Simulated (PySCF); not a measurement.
## Two runs on C₁₂H₉O₂P

System: C₁₂H₉O₂P.
Method of run 1: GIAO PBE/pcSseg-1 NMR shielding, non-relativistic, gas phase (PySCF 2.14.0).

The geometry comes from this level: PBE0-D3(BJ)/def2-SVP. Text and figures count atoms from 1; the logs count them from 0 in places.

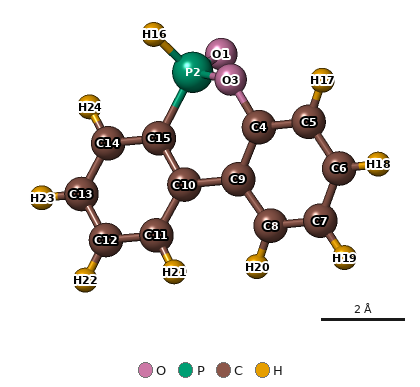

Figure 1. The structure as given in the input (ball-and-stick view, seen at a tilt; atoms are numbered from 1 in the order of the input). Bond lengths as drawn: C–C 1.39 to 1.48 Å, C–H 1.09 Å, C–O 1.36 Å, C–P 1.79 Å, H–P 1.42 Å and O–P 1.48 to 1.65 Å.

**The input, run 1**
```
{"job": {"kind": "nmr", "xc": "PBE", "basis": "pcSseg-1", "pop": false}, "charge": 0, "multiplicity": 1}
O     -0.969701     2.635668    -1.085238
P     -0.888091     1.823665     0.150004
O      0.605564     1.597113     0.800932
C      1.433232     0.596732     0.380983
C      2.802712     0.851246     0.433262
C      3.705642    -0.127577     0.040758
C      3.237087    -1.361274    -0.415470
C      1.872088    -1.608391    -0.456528
C      0.930982    -0.647933    -0.047354
C     -0.518117    -0.923813    -0.043104
C     -1.019197    -2.233769    -0.126904
C     -2.385034    -2.485242    -0.128625
C     -3.302286    -1.436402    -0.042015
C     -2.831165    -0.133301     0.052672
C     -1.456800     0.124496     0.062167
H     -1.508592     2.389573     1.289105
H      3.129350     1.832189     0.781804
H      4.777868     0.076994     0.078486
H      3.938334    -2.129976    -0.745981
H      1.520754    -2.569988    -0.833449
H     -0.327802    -3.076015    -0.173169
H     -2.740221    -3.516424    -0.191820
H     -4.375641    -1.636536    -0.045139
H     -3.538586     0.698574     0.118301
```

The first line tells a small driver script what to run in PySCF; the rest is the geometry in Å.

Hardware: 8 threads of Intel Xeon (Sapphire Rapids), 64 GiB of memory available, shared host.

**Output, shortened to warnings, some set-up lines, iterations and results (run 1)**
```
coarse grid: 22408 points
[...]
cycle   1  E = -953.1050239100  dE =  2.715e+00  |g| = 1.248e+00  |ddm| = 5.666e+00
cycle   2  E = -950.6251085951  dE =  2.480e+00  |g| = 3.324e+00  |ddm| = 6.591e+00
cycle   3  E = -953.2713834835  dE = -2.646e+00  |g| = 8.079e-01  |ddm| = 6.162e+00
cycle   4  E = -953.4121465235  dE = -1.408e-01  |g| = 2.452e-01  |ddm| = 1.188e+00
cycle   5  E = -953.4146210809  dE = -2.475e-03  |g| = 1.921e-01  |ddm| = 3.990e-01
[... 9 lines ...]
cycle  15  E = -953.5725377640  dE = -8.356e-07  |g| = 7.653e-04  |ddm| = 3.055e-03
cycle  16  E = -953.5725378897  dE = -1.257e-07  |g| = 2.531e-04  |ddm| = 1.208e-03
cycle  17  E = -953.5725379064  dE = -1.668e-08  |g| = 7.287e-05  |ddm| = 3.270e-04
cycle  18  E = -953.5725379077  dE = -1.337e-09  |g| = 2.338e-05  |ddm| = 1.109e-04
cycle  19  E = -953.5725379078  dE = -1.201e-10  |g| = 9.693e-06  |ddm| = 3.412e-05
converged SCF energy = -953.5725379078

GIAO shielding tensors (ppm)
atom      isotropic    diamagn.    paramagn.     s11        s22        s33       span
  0 O       96.770     393.484    -296.713      5.310     46.370    238.631    233.321
  1 P      311.674     966.595    -654.921    167.589    272.514    494.918    327.329
  2 O      143.248     402.136    -258.888     63.632    106.578    259.534    195.902
  3 C       25.910     252.942    -227.032    -53.944     27.100    104.574    158.518
  4 C       55.917     252.517    -196.600    -30.958     44.869    153.840    184.799
  5 C       46.482     254.207    -207.725    -57.681     31.539    165.587    223.268
  6 C       53.907     253.197    -199.290    -49.551     42.665    168.607    218.158
  7 C       53.118     251.169    -198.051    -46.200     38.650    166.904    213.104
  8 C       56.995     258.339    -201.344    -14.189     17.049    168.126    182.314
  9 C       43.094     251.188    -208.094    -44.144      5.364    168.061    212.205
 10 C       53.693     251.230    -197.537    -45.251     36.316    170.015    215.266
 11 C       45.153     253.540    -208.387    -62.502     29.980    167.981    230.484
 12 C       49.285     254.198    -204.913    -56.433     33.492    170.795    227.228
 13 C       47.677     249.236    -201.559    -56.933     30.111    169.853    226.786
 14 C       52.163     273.045    -220.882    -24.309     14.787    166.010    190.319
 15 H       22.666      27.716      -5.050     18.856     20.541     28.600      9.744
 16 H       23.873      30.466      -6.594     19.990     23.676     27.952      7.962
 17 H       23.785      28.008      -4.223     20.433     24.562     26.361      5.927
 18 H       23.975      28.810      -4.835     20.419     24.787     26.718      6.299
 19 H       23.276      34.629     -11.353     17.743     23.367     28.718     10.975
 20 H       23.234      34.684     -11.450     17.559     23.257     28.886     11.327
 21 H       23.595      28.635      -5.039     19.992     24.071     26.724      6.733
 22 H       23.742      28.215      -4.473     20.448     24.342     26.435      5.987
 23 H       23.692      30.569      -6.877     19.807     23.264     28.006      8.199
```

Run 2 used a changed input.

**The two runs side by side**

```csv
quantity,run 1,run 2
outcome,converged,converged
total energy (hartree),−953.572538,−953.622603
HOMO (eV),−5.94,−6.89
LUMO (eV),−2.42,−1.67
dipole moment (D),3.96,4.29
shielding of O1 (ppm),96.8,119.6
shielding of P2 (ppm),311.7,322.8
shielding of O3 (ppm),143.2,161.9
shielding of C4 (ppm),25.9,28.4
shielding of C9 (ppm),57.0,59.6
shielding of C13 (ppm),49.3,51.5
shielding of C15 (ppm),52.2,54.5
SCF iterations,19,15
basis functions,307,307
wall time (shared host),76 s,1.9 min
```

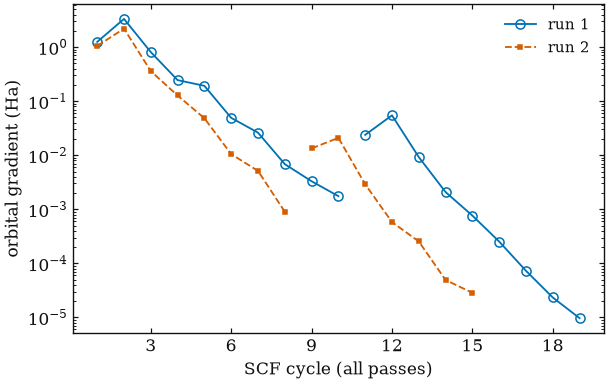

Figure 2. Convergence of the two runs: orbital gradient against the SCF cycle. A break in a curve parts two SCF passes (coarse and final grid). Run 1 takes 19 cycles in all, and run 2 takes 15.

Which change of the input explains these differences?

The change (lines with − go, lines with + come):
```diff
-"xc": "PBE"
+"xc": "PBE0"
```

The total energies belong to different methods, so their difference says nothing on which is more stable or more accurate. The HOMO goes from −5.94 to −6.89 eV. The LUMO goes from −2.42 to −1.67 eV. The dipole moment goes from 3.96 to 4.29 D. Of all shieldings, the largest change is that of O1, by +22.8 ppm. The functional changes from PBE to PBE0. Exact exchange removes part of the self-interaction error of semilocal functionals, which pushes filled and empty levels apart. The SCF takes 15 iterations against 19. On the same kind of shared host run 2 took about 1.5 times as long.

**Output (run 2)**
```
coarse grid: 22408 points
cycle   1  E = -953.2913180105  dE =  3.268e+00  |g| = 1.051e+00  |ddm| = 5.530e+00
cycle   2  E = -952.4999917753  dE =  7.913e-01  |g| = 2.194e+00  |ddm| = 4.371e+00
cycle   3  E = -953.4846988062  dE = -9.847e-01  |g| = 3.596e-01  |ddm| = 3.664e+00
cycle   4  E = -953.5098033511  dE = -2.510e-02  |g| = 1.273e-01  |ddm| = 5.189e-01
cycle   5  E = -953.5121119182  dE = -2.309e-03  |g| = 4.831e-02  |ddm| = 1.330e-01
cycle   6  E = -953.5126217962  dE = -5.099e-04  |g| = 1.048e-02  |ddm| = 6.005e-02
cycle   7  E = -953.5126442467  dE = -2.245e-05  |g| = 5.133e-03  |ddm| = 1.742e-02
cycle   8  E = -953.5126510961  dE = -6.849e-06  |g| = 9.032e-04  |ddm| = 6.699e-03
final grid: 217192 points
cycle   9  E = -953.6225645409  dE = -3.740e-05  |g| = 1.337e-02  |ddm| = 7.551e-02
cycle  10  E = -953.6225140046  dE =  5.054e-05  |g| = 2.096e-02  |ddm| = 3.986e-02
cycle  11  E = -953.6226014446  dE = -8.744e-05  |g| = 2.906e-03  |ddm| = 2.543e-02
cycle  12  E = -953.6226031896  dE = -1.745e-06  |g| = 5.803e-04  |ddm| = 3.360e-03
cycle  13  E = -953.6226032490  dE = -5.945e-08  |g| = 2.545e-04  |ddm| = 9.112e-04
cycle  14  E = -953.6226032629  dE = -1.384e-08  |g| = 4.929e-05  |ddm| = 3.420e-04
cycle  15  E = -953.6226032633  dE = -4.056e-10  |g| = 2.850e-05  |ddm| = 7.932e-05
converged SCF energy = -953.6226032633

GIAO shielding tensors (ppm)
atom      isotropic    diamagn.    paramagn.     s11        s22        s33       span
  0 O      119.571     393.268    -273.696     35.975     68.772    253.966    217.990
  1 P      322.806     965.122    -642.315    184.325    286.492    497.601    313.276
  2 O      161.931     402.262    -240.331     82.872    130.520    272.402    189.530
  3 C       28.398     251.667    -223.269    -59.236     32.140    112.289    171.524
  4 C       57.789     252.995    -195.205    -32.597     45.902    160.064    192.661
  5 C       47.932     255.532    -207.600    -60.341     32.029    172.108    232.449
  6 C       56.057     254.266    -198.209    -51.072     44.431    174.812    225.884
  7 C       54.515     251.819    -197.304    -48.742     39.649    172.638    221.381
  8 C       59.644     258.771    -199.127    -15.662     21.542    173.052    188.714
  9 C       44.457     251.826    -207.369    -48.749      8.088    174.031    222.780
 10 C       55.712     252.006    -196.294    -46.767     38.449    175.455    222.222
 11 C       46.541     254.615    -208.074    -65.259     30.605    174.276    239.535
 12 C       51.481     255.348    -203.867    -57.627     35.066    177.005    234.632
 13 C       48.918     250.270    -201.352    -60.597     31.174    176.176    236.773
 14 C       54.495     273.242    -218.746    -26.256     17.145    172.596    198.852
 15 H       23.115      27.578      -4.463     19.258     21.053     29.033      9.776
 16 H       23.748      30.379      -6.631     19.508     23.781     27.955      8.448
 17 H       23.708      28.001      -4.293     20.149     24.692     26.284      6.136
 18 H       23.907      28.811      -4.904     20.081     24.965     26.676      6.595
 19 H       23.196      34.277     -11.081     17.376     23.474     28.740     11.364
 20 H       23.177      34.389     -11.213     17.193     23.409     28.928     11.735
 21 H       23.507      28.651      -5.144     19.684     24.185     26.651      6.968
 22 H       23.682      28.212      -4.530     20.116     24.544     26.387      6.271
 23 H       23.579      30.421      -6.842     19.410     23.317     28.009      8.599
```
